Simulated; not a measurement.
**Run report: AlNH₃F, molecular dynamics (part 1 of 4)**

- system: AlNH₃F
- method: RKS PBE0-D4/STO-3G

It belongs to a series of runs on one base structure; here: dynamics from the start. Figures and captions count atoms from 1; the log counts them from 0 in places.

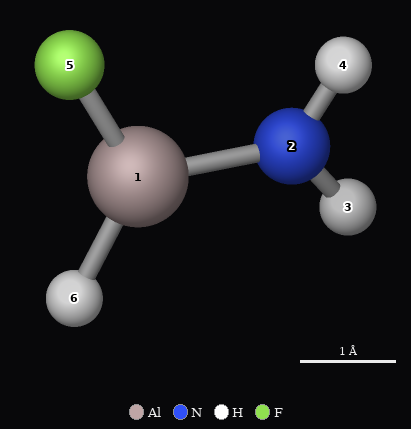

*The structure as given in the input (ball-and-stick view, seen at a tilt; atoms are numbered from 1 in the order of the input). Sticks mark near contacts.*

## The input
```yaml
crystal:
  periodic: [false, false, false]
  atoms:
    - { symbol: Al, position_ang: [-0.026209, -0.005604, 0.049082] }
    - { symbol: "N", position_ang: [0.006829, -0.001993, 1.773631] }
    - { symbol: H, position_ang: [-0.821187, -0.071779, 2.384792] }
    - { symbol: H, position_ang: [0.848098, 0.076174, 2.365794] }
    - { symbol: F, position_ang: [1.421463, 0.119884, -0.689228] }
    - { symbol: H, position_ang: [-1.316494, -0.116683, -0.689072] }
basis:
  gaussian: { orbitals: STO-3G }
hamiltonian:
  xc: pbe0
  dispersion: d4
md:
  timestep: 0.5
  n_steps: 250
  ensemble: nve
  temperature: 700.0
  initial_velocities: maxwell_boltzmann
  seed: 744461
```

Machine: 1 thread of Arm Neoverse V2, 24 GiB of memory available, shared host.

Run as:
```bash
dft run input.yaml --threads 1 --pin off --max-ram 2048MiB --backend cpu --events-out ev --progress --plain --runs-dir out
```

## The program's output
```
Engine: dft, aarch64-unknown-linux-gnu
Functional definition: PBE0
  parameter a = 0.25
  parameter kappa = 0.804
  parameter beta = 0.06672455060314922
  exchange = (1 - a)*pbe_x(kappa = kappa, mu = beta*pi^2/3) + a*exact_x
  correlation = pbe_c(beta = beta)
299 factors; integrals over basis functions are off by at most 1.3e-5 eV
mean field evaluation 1: about -10705.8391 eV, gradient 2.8e1 eV
mean field evaluation 2: about -10705.4871 eV, gradient 3.1e1 eV
mean field evaluation 4: about -10708.4626 eV, gradient 2.9e-1 eV
mean field evaluation 8: about -10708.4426 eV, gradient 9.2e-4 eV
mean field -10708.44260661 eV, -393.5280073498 hartree, gradient 1.4e-5 eV, S^2 0.000000; 0 other end points of the search recorded, 0 dependent functions left out
the calculation of the forces begins
reference -10708.44262015 eV, -393.5280078475 hartree; 16, 16 occupied and 6, 6 virtual orbitals, 299 factors
md step     0: t =     0.00 fs  T =   700.0 K  F+E_penalty+E_count = -10708.50257944 eV  E_kin = 0.361928 eV  conserved = -10708.14065145 eV  (19 SCF iters)
these checks for a lower state are left out or cut short: starts, cluster_reference, orbital_swaps, neighbouring_geometries, increment
299 factors; integrals over basis functions are off by at most 1.3e-5 eV
mean field evaluation 16: about -10708.4374 eV, gradient 2.5e-5 eV
mean field -10708.43737970 eV, -393.5278152643 hartree, gradient 8.0e-6 eV, S^2 0.000000; 0 other end points of the search recorded, 0 dependent functions left out
the calculation of the forces begins
reference -10708.43739322 eV, -393.5278157614 hartree; 16, 16 occupied and 6, 6 virtual orbitals, 299 factors
md step     1: t =     0.50 fs  T =   690.2 K  F+E_penalty+E_count = -10708.49738658 eV  E_kin = 0.356853 eV  conserved = -10708.14053377 eV  (25 SCF iters, 3 dispersion substeps)
[... from here on the SCF iterations and repeated set-up lines of each step are left out, up to the last step ...]
md step     2: t =     1.00 fs  T =   663.5 K  F+E_penalty+E_count = -10708.48334033 eV  E_kin = 0.343071 eV  conserved = -10708.14026896 eV  (25 SCF iters, 3 dispersion substeps)
md step     3: t =     1.50 fs  T =   627.6 K  F+E_penalty+E_count = -10708.46445438 eV  E_kin = 0.324469 eV  conserved = -10708.13998507 eV  (25 SCF iters, 3 dispersion substeps)
md step     4: t =     2.00 fs  T =   590.4 K  F+E_penalty+E_count = -10708.44506278 eV  E_kin = 0.305247 eV  conserved = -10708.13981557 eV  (25 SCF iters, 3 dispersion substeps)
md step     5: t =     2.50 fs  T =   557.0 K  F+E_penalty+E_count = -10708.42780245 eV  E_kin = 0.287989 eV  conserved = -10708.13981368 eV  (25 SCF iters, 3 dispersion substeps)
md step     6: t =     3.00 fs  T =   527.7 K  F+E_penalty+E_count = -10708.41278434 eV  E_kin = 0.272859 eV  conserved = -10708.13992579 eV  (25 SCF iters, 3 dispersion substeps)
md step     7: t =     3.50 fs  T =   499.6 K  F+E_penalty+E_count = -10708.39836324 eV  E_kin = 0.258321 eV  conserved = -10708.14004256 eV  (25 SCF iters, 3 dispersion substeps)
md step     8: t =     4.00 fs  T =   469.4 K  F+E_penalty+E_count = -10708.38276861 eV  E_kin = 0.242691 eV  conserved = -10708.14007775 eV  (25 SCF iters, 3 dispersion substeps)
md step     9: t =     4.50 fs  T =   436.0 K  F+E_penalty+E_count = -10708.36543402 eV  E_kin = 0.225423 eV  conserved = -10708.14001112 eV  (25 SCF iters, 3 dispersion substeps)
md step    10: t =     5.00 fs  T =   401.3 K  F+E_penalty+E_count = -10708.34734849 eV  E_kin = 0.207467 eV  conserved = -10708.13988144 eV  (25 SCF iters, 3 dispersion substeps)
md step    11: t =     5.50 fs  T =   368.9 K  F+E_penalty+E_count = -10708.33048844 eV  E_kin = 0.190734 eV  conserved = -10708.13975445 eV  (25 SCF iters, 3 dispersion substeps)
md step    12: t =     6.00 fs  T =   342.6 K  F+E_penalty+E_count = -10708.31680353 eV  E_kin = 0.177113 eV  conserved = -10708.13969049 eV  (19 SCF iters, 3 dispersion substeps)
md step    13: t =     6.50 fs  T =   324.1 K  F+E_penalty+E_count = -10708.30726928 eV  E_kin = 0.167547 eV  conserved = -10708.13972180 eV  (19 SCF iters, 3 dispersion substeps)
md step    14: t =     7.00 fs  T =   312.4 K  F+E_penalty+E_count = -10708.30138247 eV  E_kin = 0.161542 eV  conserved = -10708.13984011 eV  (19 SCF iters, 3 dispersion substeps)
md step    15: t =     7.50 fs  T =   304.2 K  F+E_penalty+E_count = -10708.29730312 eV  E_kin = 0.157308 eV  conserved = -10708.13999547 eV  (25 SCF iters, 3 dispersion substeps)
md step    16: t =     8.00 fs  T =   295.0 K  F+E_penalty+E_count = -10708.29265262 eV  E_kin = 0.152543 eV  conserved = -10708.14010955 eV  (20 SCF iters, 3 dispersion substeps)
md step    17: t =     8.50 fs  T =   281.7 K  F+E_penalty+E_count = -10708.28573436 eV  E_kin = 0.145626 eV  conserved = -10708.14010854 eV  (25 SCF iters, 3 dispersion substeps)
md step    18: t =     9.00 fs  T =   264.4 K  F+E_penalty+E_count = -10708.27665941 eV  E_kin = 0.136694 eV  conserved = -10708.13996582 eV  (25 SCF iters, 3 dispersion substeps)
md step    19: t =     9.50 fs  T =   247.5 K  F+E_penalty+E_count = -10708.26770132 eV  E_kin = 0.127964 eV  conserved = -10708.13973713 eV  (25 SCF iters, 3 dispersion substeps)
md step    20: t =    10.00 fs  T =   237.6 K  F+E_penalty+E_count = -10708.26239620 eV  E_kin = 0.122849 eV  conserved = -10708.13954732 eV  (25 SCF iters, 3 dispersion substeps)
md step    21: t =    10.50 fs  T =   240.1 K  F+E_penalty+E_count = -10708.26363533 eV  E_kin = 0.124119 eV  conserved = -10708.13951674 eV  (19 SCF iters, 3 dispersion substeps)
md step    22: t =    11.00 fs  T =   255.7 K  F+E_penalty+E_count = -10708.27186757 eV  E_kin = 0.132194 eV  conserved = -10708.13967319 eV  (25 SCF iters, 3 dispersion substeps)
md step    23: t =    11.50 fs  T =   280.0 K  F+E_penalty+E_count = -10708.28469748 eV  E_kin = 0.144769 eV  conserved = -10708.13992810 eV  (25 SCF iters, 3 dispersion substeps)
md step    24: t =    12.00 fs  T =   305.7 K  F+E_penalty+E_count = -10708.29821959 eV  E_kin = 0.158079 eV  conserved = -10708.14014067 eV  (25 SCF iters, 3 dispersion substeps)
md step    25: t =    12.50 fs  T =   326.7 K  F+E_penalty+E_count = -10708.30914936 eV  E_kin = 0.168938 eV  conserved = -10708.14021089 eV  (25 SCF iters, 3 dispersion substeps)
md step    26: t =    13.00 fs  T =   340.9 K  F+E_penalty+E_count = -10708.31636849 eV  E_kin = 0.176240 eV  conserved = -10708.14012838 eV  (25 SCF iters, 3 dispersion substeps)
md step    27: t =    13.50 fs  T =   350.4 K  F+E_penalty+E_count = -10708.32111897 eV  E_kin = 0.181159 eV  conserved = -10708.13995947 eV  (25 SCF iters, 3 dispersion substeps)
md step    28: t =    14.00 fs  T =   360.1 K  F+E_penalty+E_count = -10708.32600186 eV  E_kin = 0.186200 eV  conserved = -10708.13980153 eV  (25 SCF iters, 3 dispersion substeps)
md step    29: t =    14.50 fs  T =   374.7 K  F+E_penalty+E_count = -10708.33347065 eV  E_kin = 0.193735 eV  conserved = -10708.13973524 eV  (25 SCF iters, 3 dispersion substeps)
md step    30: t =    15.00 fs  T =   396.0 K  F+E_penalty+E_count = -10708.34455543 eV  E_kin = 0.204759 eV  conserved = -10708.13979654 eV  (25 SCF iters, 3 dispersion substeps)
md step    31: t =    15.50 fs  T =   422.3 K  F+E_penalty+E_count = -10708.35829945 eV  E_kin = 0.218334 eV  conserved = -10708.13996551 eV  (25 SCF iters, 3 dispersion substeps)
md step    32: t =    16.00 fs  T =   448.5 K  F+E_penalty+E_count = -10708.37207618 eV  E_kin = 0.231901 eV  conserved = -10708.14017566 eV  (25 SCF iters, 3 dispersion substeps)
md step    33: t =    16.50 fs  T =   468.6 K  F+E_penalty+E_count = -10708.38264207 eV  E_kin = 0.242304 eV  conserved = -10708.14033773 eV  (20 SCF iters, 3 dispersion substeps)
md step    34: t =    17.00 fs  T =   478.0 K  F+E_penalty+E_count = -10708.38753262 eV  E_kin = 0.247157 eV  conserved = -10708.14037571 eV  (24 SCF iters, 3 dispersion substeps)
md step    35: t =    17.50 fs  T =   475.7 K  F+E_penalty+E_count = -10708.38622144 eV  E_kin = 0.245954 eV  conserved = -10708.14026768 eV  (24 SCF iters, 3 dispersion substeps)
md step    36: t =    18.00 fs  T =   464.8 K  F+E_penalty+E_count = -10708.38041541 eV  E_kin = 0.240344 eV  conserved = -10708.14007117 eV  (24 SCF iters, 3 dispersion substeps)
md step    37: t =    18.50 fs  T =   451.1 K  F+E_penalty+E_count = -10708.37313403 eV  E_kin = 0.233231 eV  conserved = -10708.13990329 eV  (24 SCF iters, 3 dispersion substeps)
md step    38: t =    19.00 fs  T =   439.1 K  F+E_penalty+E_count = -10708.36691405 eV  E_kin = 0.227043 eV  conserved = -10708.13987084 eV  (25 SCF iters, 3 dispersion substeps)
md step    39: t =    19.50 fs  T =   429.8 K  F+E_penalty+E_count = -10708.36221476 eV  E_kin = 0.222224 eV  conserved = -10708.13999121 eV  (26 SCF iters, 3 dispersion substeps)
md step    40: t =    20.00 fs  T =   419.7 K  F+E_penalty+E_count = -10708.35716393 eV  E_kin = 0.216986 eV  conserved = -10708.14017806 eV  (24 SCF iters, 3 dispersion substeps)
md step    41: t =    20.50 fs  T =   403.4 K  F+E_penalty+E_count = -10708.34886082 eV  E_kin = 0.208557 eV  conserved = -10708.14030341 eV  (26 SCF iters, 3 dispersion substeps)
md step    42: t =    21.00 fs  T =   377.2 K  F+E_penalty+E_count = -10708.33532222 eV  E_kin = 0.195040 eV  conserved = -10708.14028215 eV  (26 SCF iters, 3 dispersion substeps)
md step    43: t =    21.50 fs  T =   341.7 K  F+E_penalty+E_count = -10708.31681067 eV  E_kin = 0.176696 eV  conserved = -10708.14011451 eV  (25 SCF iters, 3 dispersion substeps)
md step    44: t =    22.00 fs  T =   301.7 K  F+E_penalty+E_count = -10708.29587200 eV  E_kin = 0.156000 eV  conserved = -10708.13987166 eV  (25 SCF iters, 3 dispersion substeps)
md step    45: t =    22.50 fs  T =   264.2 K  F+E_penalty+E_count = -10708.27625621 eV  E_kin = 0.136603 eV  conserved = -10708.13965312 eV  (26 SCF iters, 3 dispersion substeps)
md step    46: t =    23.00 fs  T =   235.6 K  F+E_penalty+E_count = -10708.26137948 eV  E_kin = 0.121840 eV  conserved = -10708.13953983 eV  (25 SCF iters, 3 dispersion substeps)
md step    47: t =    23.50 fs  T =   219.5 K  F+E_penalty+E_count = -10708.25303576 eV  E_kin = 0.113468 eV  conserved = -10708.13956730 eV  (25 SCF iters, 3 dispersion substeps)
md step    48: t =    24.00 fs  T =   214.9 K  F+E_penalty+E_count = -10708.25081407 eV  E_kin = 0.111096 eV  conserved = -10708.13971793 eV  (25 SCF iters, 3 dispersion substeps)
md step    49: t =    24.50 fs  T =   217.4 K  F+E_penalty+E_count = -10708.25235916 eV  E_kin = 0.112428 eV  conserved = -10708.13993095 eV  (25 SCF iters, 3 dispersion substeps)
md step    50: t =    25.00 fs  T =   220.9 K  F+E_penalty+E_count = -10708.25432783 eV  E_kin = 0.114205 eV  conserved = -10708.14012327 eV  (20 SCF iters, 3 dispersion substeps)
md step    51: t =    25.50 fs  T =   219.5 K  F+E_penalty+E_count = -10708.25370398 eV  E_kin = 0.113487 eV  conserved = -10708.14021650 eV  (24 SCF iters, 3 dispersion substeps)
md step    52: t =    26.00 fs  T =   210.5 K  F+E_penalty+E_count = -10708.24902646 eV  E_kin = 0.108858 eV  conserved = -10708.14016826 eV  (25 SCF iters, 3 dispersion substeps)
md step    53: t =    26.50 fs  T =   195.4 K  F+E_penalty+E_count = -10708.24103507 eV  E_kin = 0.101037 eV  conserved = -10708.13999829 eV  (25 SCF iters, 3 dispersion substeps)
md step    54: t =    27.00 fs  T =   179.0 K  F+E_penalty+E_count = -10708.23234289 eV  E_kin = 0.092552 eV  conserved = -10708.13979047 eV  (25 SCF iters, 3 dispersion substeps)
md step    55: t =    27.50 fs  T =   167.3 K  F+E_penalty+E_count = -10708.22613419 eV  E_kin = 0.086480 eV  conserved = -10708.13965408 eV  (25 SCF iters, 3 dispersion substeps)
md step    56: t =    28.00 fs  T =   164.1 K  F+E_penalty+E_count = -10708.22450047 eV  E_kin = 0.084844 eV  conserved = -10708.13965697 eV  (19 SCF iters, 3 dispersion substeps)
md step    57: t =    28.50 fs  T =   169.5 K  F+E_penalty+E_count = -10708.22741591 eV  E_kin = 0.087636 eV  conserved = -10708.13977967 eV  (18 SCF iters, 3 dispersion substeps)
md step    58: t =    29.00 fs  T =   180.0 K  F+E_penalty+E_count = -10708.23302644 eV  E_kin = 0.093090 eV  conserved = -10708.13993623 eV  (18 SCF iters, 3 dispersion substeps)
md step    59: t =    29.50 fs  T =   191.4 K  F+E_penalty+E_count = -10708.23898121 eV  E_kin = 0.098957 eV  conserved = -10708.14002432 eV  (19 SCF iters, 3 dispersion substeps)
md step    60: t =    30.00 fs  T =   200.9 K  F+E_penalty+E_count = -10708.24389626 eV  E_kin = 0.103888 eV  conserved = -10708.14000844 eV  (18 SCF iters, 3 dispersion substeps)
md step    61: t =    30.50 fs  T =   209.0 K  F+E_penalty+E_count = -10708.24796685 eV  E_kin = 0.108049 eV  conserved = -10708.13991834 eV  (18 SCF iters, 3 dispersion substeps)
md step    62: t =    31.00 fs  T =   218.0 K  F+E_penalty+E_count = -10708.25254767 eV  E_kin = 0.112725 eV  conserved = -10708.13982249 eV  (18 SCF iters, 3 dispersion substeps)
md step    63: t =    31.50 fs  T =   230.8 K  F+E_penalty+E_count = -10708.25910959 eV  E_kin = 0.119325 eV  conserved = -10708.13978460 eV  (18 SCF iters, 3 dispersion substeps)
md step    64: t =    32.00 fs  T =   248.4 K  F+E_penalty+E_count = -10708.26825142 eV  E_kin = 0.128420 eV  conserved = -10708.13983119 eV  (19 SCF iters, 3 dispersion substeps)
md step    65: t =    32.50 fs  T =   269.5 K  F+E_penalty+E_count = -10708.27926809 eV  E_kin = 0.139323 eV  conserved = -10708.13994553 eV  (19 SCF iters, 3 dispersion substeps)
md step    66: t =    33.00 fs  T =   290.7 K  F+E_penalty+E_count = -10708.29039183 eV  E_kin = 0.150310 eV  conserved = -10708.14008152 eV  (25 SCF iters, 3 dispersion substeps)
md step    67: t =    33.50 fs  T =   308.1 K  F+E_penalty+E_count = -10708.29950822 eV  E_kin = 0.159324 eV  conserved = -10708.14018410 eV  (25 SCF iters, 3 dispersion substeps)
md step    68: t =    34.00 fs  T =   318.8 K  F+E_penalty+E_count = -10708.30502274 eV  E_kin = 0.164814 eV  conserved = -10708.14020866 eV  (25 SCF iters, 3 dispersion substeps)
md step    69: t =    34.50 fs  T =   321.9 K  F+E_penalty+E_count = -10708.30655885 eV  E_kin = 0.166421 eV  conserved = -10708.14013814 eV  (20 SCF iters, 3 dispersion substeps)
md step    70: t =    35.00 fs  T =   319.5 K  F+E_penalty+E_count = -10708.30520843 eV  E_kin = 0.165212 eV  conserved = -10708.13999679 eV  (25 SCF iters, 3 dispersion substeps)
md step    71: t =    35.50 fs  T =   315.8 K  F+E_penalty+E_count = -10708.30313332 eV  E_kin = 0.163283 eV  conserved = -10708.13984997 eV  (25 SCF iters, 3 dispersion substeps)
md step    72: t =    36.00 fs  T =   314.8 K  F+E_penalty+E_count = -10708.30255067 eV  E_kin = 0.162774 eV  conserved = -10708.13977706 eV  (25 SCF iters, 3 dispersion substeps)
md step    73: t =    36.50 fs  T =   318.6 K  F+E_penalty+E_count = -10708.30453581 eV  E_kin = 0.164713 eV  conserved = -10708.13982321 eV  (25 SCF iters, 3 dispersion substeps)
md step    74: t =    37.00 fs  T =   325.7 K  F+E_penalty+E_count = -10708.30836300 eV  E_kin = 0.168399 eV  conserved = -10708.13996381 eV  (25 SCF iters, 3 dispersion substeps)
md step    75: t =    37.50 fs  T =   332.2 K  F+E_penalty+E_count = -10708.31189367 eV  E_kin = 0.171778 eV  conserved = -10708.14011584 eV  (24 SCF iters, 3 dispersion substeps)
md step    76: t =    38.00 fs  T =   333.9 K  F+E_penalty+E_count = -10708.31283098 eV  E_kin = 0.172639 eV  conserved = -10708.14019191 eV  (25 SCF iters, 3 dispersion substeps)
md step    77: t =    38.50 fs  T =   328.6 K  F+E_penalty+E_count = -10708.31004112 eV  E_kin = 0.169887 eV  conserved = -10708.14015443 eV  (25 SCF iters, 3 dispersion substeps)
md step    78: t =    39.00 fs  T =   317.4 K  F+E_penalty+E_count = -10708.30413195 eV  E_kin = 0.164101 eV  conserved = -10708.14003144 eV  (25 SCF iters, 3 dispersion substeps)
md step    79: t =    39.50 fs  T =   303.9 K  F+E_penalty+E_count = -10708.29703886 eV  E_kin = 0.157148 eV  conserved = -10708.13989056 eV  (24 SCF iters, 3 dispersion substeps)
md step    80: t =    40.00 fs  T =   292.4 K  F+E_penalty+E_count = -10708.29099768 eV  E_kin = 0.151202 eV  conserved = -10708.13979589 eV  (24 SCF iters, 3 dispersion substeps)
md step    81: t =    40.50 fs  T =   285.8 K  F+E_penalty+E_count = -10708.28755040 eV  E_kin = 0.147772 eV  conserved = -10708.13977836 eV  (25 SCF iters, 3 dispersion substeps)
md step    82: t =    41.00 fs  T =   284.7 K  F+E_penalty+E_count = -10708.28704996 eV  E_kin = 0.147220 eV  conserved = -10708.13982991 eV  (24 SCF iters, 3 dispersion substeps)
md step    83: t =    41.50 fs  T =   287.9 K  F+E_penalty+E_count = -10708.28876033 eV  E_kin = 0.148842 eV  conserved = -10708.13991800 eV  (24 SCF iters, 3 dispersion substeps)
```

Cost: the PBE0-D4/STO-3G dynamics run behind this (6 atoms in its input) took 2.8 min on one thread of Arm Neoverse V2. The machine was shared, so the time is rough. The program was a development build.
